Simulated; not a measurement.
# SrLiH3 (Pm-3m): following an unstable mode

Wanted: the energy along a soft mode of SrLiH3 (Pm-3m) and the structure at the end.

Calculated with an electronic-structure code; DFT PBEsol, scalar-relativistic, plane waves, PAW.

### 1. Set-up

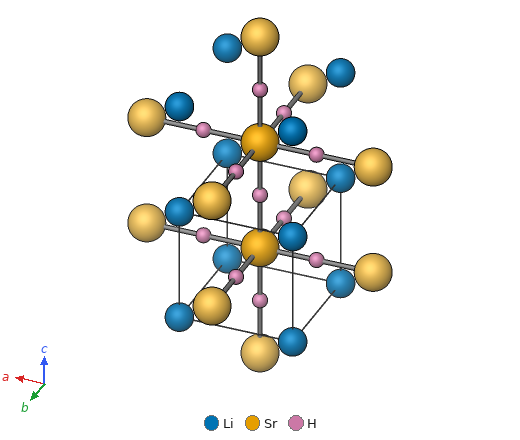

The cell as given, from a free direction (lithium blue, strontium orange, hydrogen pink). 1×1×2 cells are drawn. Some periodic images of atoms are drawn too.

As a file:

```cif
data_structure
_symmetry_space_group_name_H-M 'Pm-3m'
_symmetry_Int_Tables_number 221
_cell_length_a 4.5925
_cell_length_b 4.5925
_cell_length_c 4.5925
_cell_angle_alpha 90.000
_cell_angle_beta 90.000
_cell_angle_gamma 90.000
_cell_volume 96.86
loop_
_atom_site_label
_atom_site_type_symbol
_atom_site_symmetry_multiplicity
_atom_site_Wyckoff_symbol
_atom_site_fract_x
_atom_site_fract_y
_atom_site_fract_z
_atom_site_occupancy
Li1 Li 1 a 0.00000 0.00000 0.00000 1
Sr1 Sr 1 b 0.50000 0.50000 0.50000 1
H1 H 3 c 0.00000 0.50000 0.50000 1
```

### 2. Phonons on a q mesh

The cell comes from relaxations at this level that are not shown. Stability and thermal properties need the whole zone. Linear response on a 2×2×2 q mesh gives force constants as far as a supercell of that size would, and the tensors from the zone-centre run are typed in so that the long-range dipole term is interpolated apart.

Input file input.yaml:

```yaml
crystal:
  lattice:
    - [4.592489, 0.0, 0.0]
    - [0.0, 4.592489, 0.0]
    - [0.0, 0.0, 4.592489]
  atoms:
    - { symbol: Li, position: [0.0, 0.0, 0.0] }
    - { symbol: Sr, position: [0.5, 0.5, 0.5] }
    - { symbol: H, position: [0.0, 0.5, 0.5] }
    - { symbol: H, position: [0.5, 0.0, 0.5] }
    - { symbol: H, position: [0.5, 0.5, 0.0] }
kpoints:
  mp_grid: { grid: [6, 6, 6] }
hamiltonian:
  xc: pbesol
scf:
  occupations: { method: fixed }
output:
  eigenvalues: true
phonons:
  method: dfpt
  qmesh: [2, 2, 2]
  temperatures: { t_max: 1000, t_step: 50 }
  qpath:
    path:
      - [[0.0, 0.0, 0.0], [0.0, 0.5, 0.0], [0.5, 0.5, 0.0], [0.0, 0.0, 0.0], [0.5, 0.5, 0.5], [0.0, 0.5, 0.0]]
      - [[0.5, 0.5, 0.5], [0.5, 0.5, 0.0]]
    npoints: 10
  non_analytic_term:
    high_frequency_dielectric_tensor: [[3.8406, 0.0, 0.0], [0.0, 3.8406, 0.0], [0.0, 0.0, 3.8406]]
    born_effective_charges:
      - { species: Li, tensor: [[1.4248, 0.0, 0.0], [0.0, 1.4248, 0.0], [0.0, 0.0, 1.4248]] }
      - { species: Sr, tensor: [[1.5954, 0.0, 0.0], [0.0, 1.5954, 0.0], [0.0, 0.0, 1.5954]] }
      - { species: H, tensor: [[-0.9861, 0.0, 0.0], [0.0, -1.017, 0.0], [0.0, 0.0, -1.017]] }
      - { species: H, tensor: [[-1.017, 0.0, 0.0], [0.0, -0.9861, 0.0], [0.0, 0.0, -1.017]] }
      - { species: H, tensor: [[-1.017, 0.0, 0.0], [0.0, -1.017, 0.0], [0.0, 0.0, -0.9861]] }
    source: "zone-centre run at this cell"
```

Launch:

```console
$ dft run input.yaml --threads 4 --pin off --max-ram 7168MiB --backend cpu --events-out ev --progress --plain --runs-dir out
```

Numbers of over 12 decimals in the logs are rounded to 6 here.

The log of the run:

```text
Engine: dft, x86_64-unknown-linux-gnu
Pseudopotentials: kind: paw
Pseudopotential: Li, paw, valence charge 3, recommended cutoff 420 eV (normal), Li.paw
Pseudopotential: Sr, paw, valence charge 10, recommended cutoff 420 eV (normal), Sr.paw
Pseudopotential: H, paw, valence charge 1, recommended cutoff 420 eV (normal), H.paw
Functional definition: PBEsol
  exchange = pbesol_x
  correlation = pbesol_c
Crystal: 5 atoms, lattice volume = 96.860 Å³
Basis set: ecut = 420 eV, 1863 PW (Γ), exchange–correlation on 64×64×64 points (8 copies of the dense FFT grid, shifted against one another)
Bands: 13, of which v1, the nominal top of the filled ones, is band 8 counted from 1 (7 counted from 0)
Symmetry: 48 space group operations
k-points: 20 of 216
Non-local potential: Li, projectors of the file, l = 0: 3, l = 1: 2, l = 2: 1
Non-local potential: Sr, projectors of the file, l = 0: 3, l = 1: 2, l = 2: 2
Non-local potential: H, projectors of the file, l = 0: 2, l = 1: 1
PAW form: soft (Blöchl's): semilocal exchange-correlation on the pseudo side does not see the compensation charge
PAW frozen core: Sr, regenerated for the run's functional, and the local potential with it (the file was generated under x = pbe(κ = 0.804, μ = 0.219515), c = pbe(β = 0.066725))
PAW one-centre angular grid: Li, 110 points (default); XC on 64 Gauss nodes
PAW one-centre angular grid: Sr, 110 points (default); XC on 64 Gauss nodes
PAW one-centre angular grid: H, 110 points (default); XC on 64 Gauss nodes
Initial density: superposition of atomic densities (neutral atoms: chi_scale 0, normalization atom), corrected by the library's trained network
Initial wavefunctions: pseudopotential atomic-orbital guess
Functional: x = pbesol(κ = 0.804, μ = 0.123457), c = pbesol(β = 0.046)
SCF iter   1: F=—  HF=-3742.325666 eV  |F-HF|=—  |Δ(HF+E_count)|=         —  Δρ=6.22e-3  dr2=3.63e-2  ethr=1.77e-3  ⟨swp⟩=5.3  Hψ=1500  notcnv=0  defer=35
preconditioner: auto → Resta (q_TF=auto, 2.021 Å⁻¹)  ε∞=3.6  [insulator: Δε(μ)=1.554 eV  Ē_g=5.751 eV  n_scr=18 (ndim 8)  ℏωp=9.2 eV  f_vac=0.000  ε∞_Penn≈3.6]
SCF iter   2: F=—  HF=-3742.317500 eV  |F-HF|=—  |Δ(HF+E_count)|=   8.17e-3  Δρ=2.45e-3  dr2=6.57e-3  ethr=2.27e-4  ⟨swp⟩=1.6  Hψ=438  notcnv=0  defer=43
SCF iter   3: F=—  HF=-3742.316037 eV  |F-HF|=—  |Δ(HF+E_count)|=   1.46e-3  Δρ=2.49e-4  dr2=1.19e-4  ethr=4.11e-5  ⟨swp⟩=2.0  Hψ=347  notcnv=0  defer=50
SCF iter   4: F=—  HF=-3742.316090 eV  |F-HF|=—  |Δ(HF+E_count)|=   5.22e-5  Δρ=6.42e-5  dr2=3.24e-6  ethr=7.43e-7  ⟨swp⟩=2.8  Hψ=398  notcnv=0  defer=50
SCF iter   5: F=—  HF=-3742.316087 eV  |F-HF|=—  |Δ(HF+E_count)|=   2.74e-6  Δρ=1.38e-5  dr2=1.78e-7  ethr=2.02e-8  ⟨swp⟩=2.1  Hψ=327  notcnv=0  defer=34
SCF iter   6: F=—  HF=-3742.316090 eV  |F-HF|=—  |Δ(HF+E_count)|=   3.16e-6  Δρ=2.48e-6  dr2=8.90e-9  ethr=1.11e-9  ⟨swp⟩=2.8  Hψ=399  notcnv=0  defer=31
SCF iter   7: F=—  HF=-3742.316090 eV  |F-HF|=—  |Δ(HF+E_count)|=   2.54e-9  Δρ=5.83e-7  dr2=3.99e-10  ethr=5.56e-11  ⟨swp⟩=2.2  Hψ=344  notcnv=0  defer=31
SCF iter   8: F=—  HF=-3742.316090 eV  |F-HF|=—  |Δ(HF+E_count)|=  2.42e-10  Δρ=1.23e-7  dr2=1.14e-11  ethr=2.49e-12  ⟨swp⟩=2.0  Hψ=397  notcnv=0  defer=31
SCF iter   9: F=-3742.316090 eV  HF=-3742.316090 eV  |F-HF|=2.27e-12  |Δ(HF+E_count)|=  4.09e-12  Δρ=1.48e-8  dr2=2.30e-13  ethr=1.00e-12  ⟨swp⟩=12.8  Hψ=1859  notcnv=0
SCF 1 converged in 9 iterations: F = -3742.316090 eV  dr2 = 2.30e-13
  greatest PAW one-centre occupation: 0.999 electrons in one spin orbital (limit 2), on the Li atom at site 0 (counted from 0), in its partial waves of l = 0
NSCF: frozen V_eff on 20 k-points
NSCF: frozen V_eff on 64 k-points
DFPT response loops at q = (0, 0, 0) (fractional): preconditioner auto → none (the input reference at scf.mixing.eps_inf says where Resta's filter doesn't serve); β = 0.50; Broyden in place of MSR1
NSCF: frozen V_eff on 128 k-points
DFPT response loops at q = (0, 0, -0.5) (fractional): preconditioner auto → Resta (q_TF=auto, 2.021 Å⁻¹)  ε∞=6.0 (no band partly filled); β = 1.00, the filter's whole step (`scf.mixing.beta` (0.50) is not read by the response loops at its default; to damp them type it under 1.00, their step now; it binds the ground state too); Broyden in place of MSR1
NSCF: frozen V_eff on 128 k-points
DFPT response loops at q = (0, -0.5, -0.5) (fractional): mixed as the last ones told, above
NSCF: frozen V_eff on 128 k-points
DFPT response loops at q = (-0.5, -0.5, -0.5) (fractional): mixed as the last ones told, above
SCF converged after 9 iterations
Free energy (F): -3742.316090 eV
Harris-Foulkes:  -3742.316090 eV  (|F-HF|=2.27e-12)
Internal energy: -3742.316090 eV  (E = F + TS)
E sigma→0 (E₀):  -3742.316090 eV
Fermi energy:    0.728934 eV
--- Per-component energies (eV) ---
  E_band       = -243.608430
  E_kinetic    = 305.123314
  E_local      = -1029.271221  (includes V_loc(G=0)·N_el)
  E_nonlocal   = 174.396522
  E_hartree    = 284.475568
  E_xc         = -207.231194
  E_vxc        = -207.706138  (∫ρ·V_xc dr)
  E_paw        = -2665.373116  (= ΣΔE_a)
  E_vpaw       = -55.098702  (= ΣTr[D̂ρ^β])
  E_aug_tail   = -0.003344  (compensation charges beyond the density's cutoff)
  E_ewald      = -604.566967
  E_core_change = 0.134347  (= ΣΔE_core)
  E_smearing   = -0.000000  (= −TS)
  E_closure    = 0.000000  (closes the sum)
  Σ components = -3742.316090   (vs F -3742.316090, Δ=0.00e0)
--- Band table (eV; the first three rows and the last of 20) ---
  k-point 0: bands = [... 4 lower, -14.1345, -2.5208, -0.2760, -0.2760, 5.8719, 5.8719, 5.8719, 6.0188, ... 1 higher]
  k-point 1: bands = [... 4 lower, -14.1330, -2.3349, -0.2409, -0.2081, 4.9764, 5.6973, 5.6973, 6.7627, ... 1 higher]
  k-point 2: bands = [... 4 lower, -14.1302, -1.9098, -0.1685, -0.1486, 4.5404, 5.3997, 5.3997, 6.9868, ... 1 higher]
  k-point 19: bands = [... 4 lower, -14.2440, 0.7289, 0.7289, 0.7289, 2.9947, 2.9947, 2.9947, 5.1763, ... 1 higher]
--- Phonons (Γ-DFPT): 4 representative perturbations + reference (Σ response iterations 12) ---
  ASR residual: 3.960e-5 → 0.000e0 eV/Å²; symmetrization residual: 2.055e-7 eV/Å²
  ASR residual per site (eV/Å²): 9.90e-6 3.96e-5 3.34e-6 3.34e-6 3.34e-6
  Γ frequencies (cm⁻¹): -421.08 -421.08 -421.08 -418.92 -418.92 -418.92 0.00 0.00 0.00 241.57 241.57 241.57 1287.02 1287.02 1287.02
--- Phonons (arbitrary-q DFPT): 4 irreducible q on the 2×2×2 mesh ---
  q = [0.0000, 0.0000, 0.0000] (star 1, of the zone-centre solve; hermiticity 6.05e-8, symmetrization 5.50e-13): -421.08 -421.08 -421.08 -418.92 -418.92 -418.92 -0.00 -0.00 -0.00 241.57 241.57 241.57 1287.02 1287.02 1287.02
  q = [0.0000, 0.0000, -0.5000] (star 3, 9 solved perturbations in 504 linear systems a pass and spin channel, the states on 64 of 216 k-point pairs; hermiticity 1.19e-7, symmetrization 6.06e-8): -396.89 -396.89 -346.91 -346.91 -294.89 71.29 71.29 115.63 161.88 174.47 174.47 452.51 1286.28 1286.28 1362.50
  q = [0.0000, -0.5000, -0.5000] (star 3, 9 solved perturbations in 504 linear systems a pass and spin channel, the states on 64 of 216 k-point pairs; hermiticity 1.03e-7, symmetrization 5.21e-8): -553.34 -361.56 -361.56 -282.08 -282.08 -136.36 64.16 123.97 123.97 378.54 378.54 488.25 1285.64 1306.47 1375.62
  q = [-0.5000, -0.5000, -0.5000] (star 1, 4 solved perturbations in 184 linear systems a pass and spin channel, the states on 64 of 216 k-point pairs; hermiticity 6.54e-8, symmetrization 3.63e-8): -559.58 -559.58 -559.58 -280.42 -280.42 -280.42 149.24 149.24 149.24 522.60 522.60 522.60 1305.35 1305.35 1388.41
  sum rule: each row above includes the acoustic sum rule's correction from the zone centre's row sums; it moved no ω² by more than (0.95 cm⁻¹)²
  mesh force constants: q→R imaginary residual 6.74e-18; ASR residual 3.960e-5 → 0.000e0 eV/Å²; symmetrization residual 1.155e-14 eV/Å²
  interpolated dispersion: 63 rows × 15 modes
  density of states and harmonic sums: on the 14×14×14 q-mesh, interpolated from the force constants of a 2×2×2 supercell (with the dipole–dipole term of supplied tensors)
  largest difference from the sums on the solved wave vectors: F 7.02e-2 eV, S 1.08e-4 and C_V 3.63e-5 eV/K
  zero-point energy: 0.336933 eV/cell   skipped modes (ω ≤ 0): 669, of them read as no rigid motion or as one in doubt: 666 (5.569e0 modes/cell left out, lowest -559.58 cm⁻¹)   left out of the sums: 3.71e-1 of the cell's modes: C_V's classical limit lies that fraction below 3 k_B per atom; for a crystal, a wire or a layer, F and S can be off by more, and a phonons.interpolated_qmesh denser along its periods is the remedy for the sampling
```

It took 48 s on 4 threads of AMD EPYC 9R45, shared host; peak memory 0.61 GiB; 58 s of CPU time.

The column dr2 measures how far the density is from self-consistency, as an energy; F and HF (Harris–Foulkes) agree once it is small.

Numbers from this step:

```yaml
gap_on_the_k_mesh: 1.664 eV
volume_per_atom: 19.37 Å³
sum_rule_residual_before_enforcement: 3.96e-5 eV/Å²
lowest_frequency_on_the_path: -559.6 cm⁻¹
point_group: m-3m
highest_frequency_on_the_path_or_at_a_solved_wavevector: 1388 cm⁻¹
highest_optical_mode_at_the_zone_centre_no_lo_to_term: 1287 cm⁻¹
lowest_optical_zone_centre_mode: -421.1 cm⁻¹
lowest_mode_on_the_q_mesh_acoustic_modes_at_gamma_apart: -559.6 cm⁻¹
```

Frequencies (cm⁻¹) solved at each irreducible wavevector; negative means imaginary. Frequencies by wavevector, by row:

```csv
q in reciprocal lattice units,star,mode 1,mode 2,mode 3,mode 4,mode 13,mode 14,mode 15
0 0 0,1,-421.1,-421.1,-421.1,-418.9,1287,1287,1287
0 0 -0.5,3,-396.9,-396.9,-346.9,-346.9,1286,1286,1362
0 -0.5 -0.5,3,-553.3,-361.6,-361.6,-282.1,1286,1306,1376
-0.5 -0.5 -0.5,1,-559.6,-559.6,-559.6,-280.4,1305,1305,1388
```

Interpolated from a 2×2×2 q mesh, with the LO-TO term (at Γ the limit along the path; where Γ stands inside the path, tables give the limit on arrival). Phonon branches along the path, in cm⁻¹:

```csv
point,branch 1,branch 2,branch 3,branch 4,branch 12,branch 13,branch 14,branch 15
Γ,-421,-421,-421,-419,411,1287,1287,1341
X,-397,-397,-347,-347,452,1286,1286,1362
M,-553,-362,-362,-282,488,1286,1306,1376
Γ,-421,-421,-421,-419,411,1287,1287,1341
R,-560,-560,-560,-280,523,1305,1305,1388
X,-397,-397,-347,-347,452,1286,1286,1362
jump to R,-560,-560,-560,-280,523,1305,1305,1388
M,-553,-362,-362,-282,488,1286,1306,1376
```

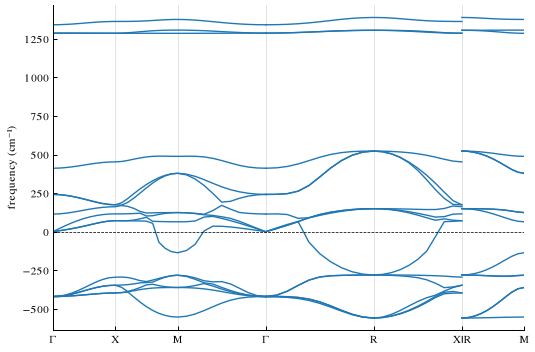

Phonon branches along the path.

Symmetry leaves 4 wavevectors to solve. The lowest mode among them, the acoustic zeros apart, lies at q = (-0.5, -0.5, -0.5) and is imaginary, 559.6i cm⁻¹, so the energy falls along it.

### 3. The mode frozen in, largest atomic shift 0 Å

The mode followed lies at q = (-0.5, -0.5, -0.5) with frequency 559.6i cm⁻¹ and is 3-fold degenerate, the softest among the wavevectors solved. At small amplitude the distorted cell has space group no. 140 by a symmetry search on the positions. The undistorted cell that holds it gives the zero of energy on the same k mesh.

System of this step: SrLiH3. Symmetry: Pm-3m, No. 221, cubic system. The conventional cell has a = 4.592 Å, b = 4.592 Å, c = 4.592 Å, α = 90.00°, β = 90.00°, γ = 90.00°. Nearest to Li lie 12 H at 3.25 Å. Nearest to Sr lie 6 H at 2.30 Å. Nearest to H lie 2 Sr at 2.30 Å. Farther neighbours are not listed.

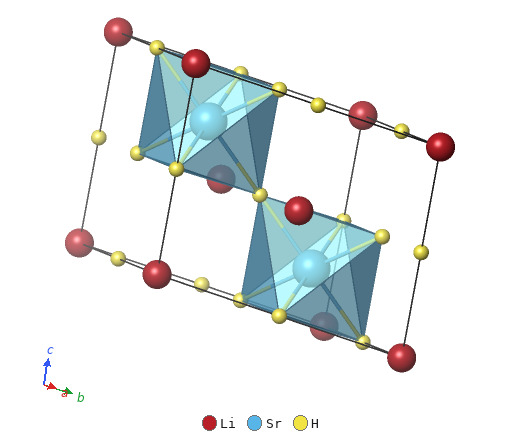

The cell of this step (lithium red, strontium blue, hydrogen yellow). Bonds to atoms that aren't drawn are left out. Some periodic images of atoms are drawn too.

Input file input.yaml:

```yaml
crystal:
  lattice:
    - [4.592489, 4.592489, 0.0]
    - [4.592489, 0.0, 4.592489]
    - [4.592489, 0.0, -4.592489]
  atoms:
    - { symbol: Li, position: [0.0, 0.0, 0.0] }
    - { symbol: Li, position: [0.0, 0.5, 0.5] }
    - { symbol: Sr, position: [0.5, 0.25, 0.75] }
    - { symbol: Sr, position: [0.5, 0.75, 0.25] }
    - { symbol: H, position: [0.5, 0.0, 0.5] }
    - { symbol: H, position: [0.5, 0.5, 1.0] }
    - { symbol: H, position: [0.0, 0.5, 0.0] }
    - { symbol: H, position: [0.0, 0.0, 0.5] }
    - { symbol: H, position: [0.5, 0.0, 0.0] }
    - { symbol: H, position: [0.5, 0.5, 0.5] }
kpoints:
  mp_grid: { grid: [6, 6, 6] }
hamiltonian:
  xc: pbesol
scf:
  occupations: { method: gaussian, width: 0.02 }
output:
  forces: true
  stress: true
  eigenvalues: true
```

The log of the run:

```text
[...]
Crystal: 10 atoms, lattice volume = 193.720 Å³
Basis set: ecut = 420 eV, 3767 PW (Γ), exchange–correlation on 90×90×90 points (8 copies of the dense FFT grid, shifted against one another)
Bands: 26, of which v1, the nominal top of the filled ones, is band 16 counted from 1 (15 counted from 0)
Symmetry: 96 space group operations
[...]
k-points: 16 of 216
[...]
k-point 0: bands = [... 12 lower, -0.2760, 0.7289, 0.7289, 0.7289, 2.9947, 2.9947, 2.9947, 5.1762, ... 5 higher]
  k-point 1: bands = [... 12 lower, -0.2310, 0.3455, 0.6215, 0.6215, 3.0817, 3.1954, 3.1954, 5.0146, ... 5 higher]
  k-point 2: bands = [... 12 lower, -0.0976, -0.0976, 0.3779, 0.3779, 3.2761, 3.7288, 3.7288, 4.2060, ... 5 higher]
  k-point 15: bands = [... 12 lower, -0.1049, -0.0368, 0.1212, 0.1679, 2.8231, 3.8128, 5.4270, 5.5739, ... 5 higher]
[key lines of the parts left out:]
SCF converged after 6 iterations
Free energy (F): -7484.632182 eV
Fermi energy:    1.560810 eV
P = ⅓ Tr σ = -0.0046 GPa (-0.046 kbar)
```

Elapsed: 2.2 s, on 4 threads; peak memory 0.55 GiB.

Numbers from this step:

- pressure: -0.004585 GPa
- energy from the undistorted cell: 0 meV/atom

At this level the gap is 1.66 eV on the k-mesh of the self-consistent run, which can miss the band edges.

### 4. The mode frozen in, largest atomic shift 0.6 Å

The atoms are moved along the unstable eigenvector, the largest shift by 0.6 Å, with the cell fixed.

input.yaml, the sections that differ from step 3:

```yaml
crystal:
  lattice:
    - [4.592489, 4.592489, 0.0]
    - [4.592489, 0.0, 4.592489]
    - [4.592489, 0.0, -4.592489]
  atoms:
    - { symbol: Li, position: [0.0, 0.0, 0.0] }
    - { symbol: Li, position: [0.0, 0.5, 0.5] }
    - { symbol: Sr, position: [0.5, 0.25, 0.75] }
    - { symbol: Sr, position: [0.5, 0.75, 0.25] }
    - { symbol: H, position: [0.5, -0.0653240541, 0.5653240541] }
    - { symbol: H, position: [0.5, 0.5653240541, 0.9346759459] }
    - { symbol: H, position: [0.0, 0.5, 0.0] }
    - { symbol: H, position: [0.0, 0.0, 0.5] }
    - { symbol: H, position: [0.5, 0.0653240541, 0.0653240541] }
    - { symbol: H, position: [0.5, 0.4346759459, 0.4346759459] }
# kpoints, hamiltonian, scf, output: as in step 3
```

The log of the run:

```text
[...]
Crystal: 10 atoms, lattice volume = 193.720 Å³
Basis set: ecut = 420 eV, 3767 PW (Γ), exchange–correlation on 90×90×90 points (8 copies of the dense FFT grid, shifted against one another)
Bands: 26, of which v1, the nominal top of the filled ones, is band 16 counted from 1 (15 counted from 0)
Symmetry: 16 space group operations
[...]
k-points: 30 of 216
[...]
k-point 0: bands = [... 12 lower, -0.3533, 0.6424, 0.7198, 0.7198, 3.0067, 3.0067, 3.4332, 5.1775, ... 4 higher]
  k-point 1: bands = [... 12 lower, -0.3132, 0.3357, 0.5781, 0.6133, 3.1163, 3.1942, 3.5785, 5.1895, ... 4 higher]
  k-point 2: bands = [... 12 lower, -0.1998, -0.1419, 0.3542, 0.3779, 3.3775, 3.6607, 3.9208, 4.4131, ... 4 higher]
  k-point 29: bands = [... 12 lower, -0.4733, -0.2483, 0.3180, 0.3180, 3.1515, 4.6399, 5.1989, 5.1989, ... 4 higher]
[key lines of the parts left out:]
SCF converged after 6 iterations
Free energy (F): -7485.227681 eV
Fermi energy:    1.557299 eV
P = ⅓ Tr σ = -1.1854 GPa (-11.854 kbar)
```

It took 3.1 s on 4 threads; peak memory 0.59 GiB.

Numbers from this step:

```
pressure                         : -1.185 GPa
gap on the k-mesh                : 1.675 eV
energy from the undistorted cell : -59.55 meV/atom
```

The energy, extrapolated to zero smearing, is -59.55 meV/atom against the undistorted cell.

The run ends at a pressure of -1.19 GPa, with forces up to 0.33 eV/Å.

### 5. Energy along the mode, all amplitudes (two of the runs are shown above)

An imaginary frequency means negative curvature, so the energy should fall and then rise again as anharmonic terms take over.

Numbers from this step:

```yaml
depth_at_the_lowest_point_sampled: 59.55 meV/atom
largest_atomic_shift_at_that_point: 0.6 Å
```

Table of energy from the parent by largest atomic shift:

```csv
largest atomic shift (Å),energy from the parent (meV/atom)
0.000,0
0.040,-0.371
0.080,-1.48
0.140,-4.47
0.220,-10.7
0.320,-21.6
0.450,-38.9
0.600,-59.5
```

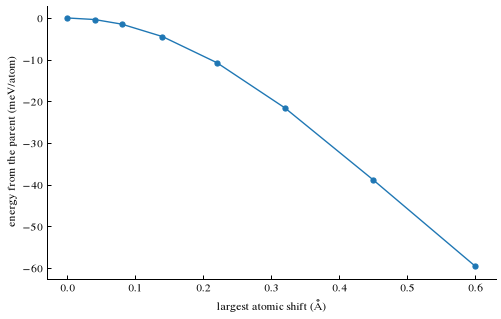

Energy from the parent against largest atomic shift.

Displacement at unit largest shift by atom:

| atom | x (Å) | y (Å) | z (Å) | size |
| --- | --- | --- | --- | --- |
| Li1 | 0.00 | 0.00 | 0.00 | 0.00 |
| Li2 | 0.00 | 0.00 | 0.00 | 0.00 |
| Sr3 | 0.00 | 0.00 | 0.00 | 0.00 |
| Sr4 | 0.00 | 0.00 | 0.00 | 0.00 |
| H5 | 0.00 | 0.00 | -1.00 | 1.00 |
| H6 | 0.00 | 0.00 | 1.00 | 1.00 |
| H7 | 0.00 | 0.00 | 0.00 | 0.00 |
| H8 | 0.00 | 0.00 | 0.00 | 0.00 |
| H9 | 1.00 | 0.00 | 0.00 | 1.00 |
| H10 | -1.00 | 0.00 | 0.00 | 1.00 |

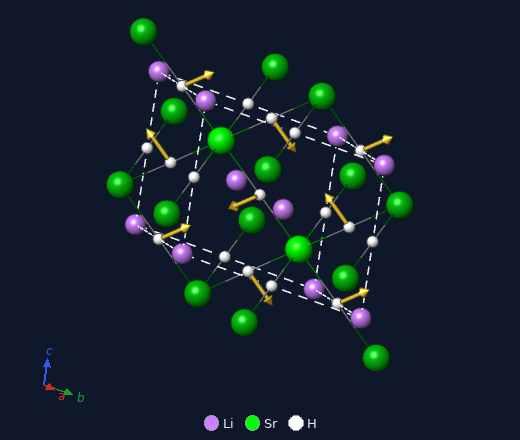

Displacement at unit largest shift as arrows, the longest 1 Å. Some periodic images of atoms are drawn too.

The lowest of the steps tried is the last one, at 0.6 Å, 59.5 meV/atom below the parent; the bottom of the well need not coincide with a step.

(Part 1 of 3 ends here.)

[Logs are printed without paths, hosts, clocks, repeated set-up lines and the standing remarks that a program may print on its own settings, such as how far it seeks lower states.]

[Hosts, paths, dates, database ids (printed as entryN), source tags and the programs' standing remarks are cut or masked in the printed files.]
